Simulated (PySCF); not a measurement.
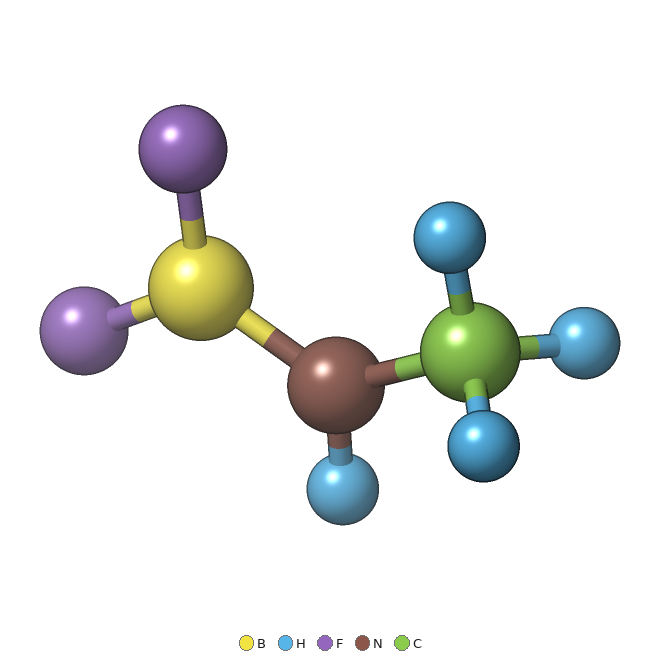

Ball-and-stick drawing of a structure.

The computed structure is the end point of a PBE0-D4/def2-TZVP optimisation. No frequency run is at hand to confirm it as a minimum.

What does the picture show?

It has 9 atoms: 1 carbon, 4 hydrogen, 1 boron, 2 fluorine and 1 nitrogen (CH₄BF₂N). The point group is Cs. Coordination: 1 B trigonal planar; 1 N trigonal planar; 1 C tetrahedral.

Time and hardware: the PBE0-D4/def2-TZVP run behind this (9 atoms in its input) took 7.3 min of wall time on 4 threads of Arm Neoverse V2. The host was shared, so the time is rough.
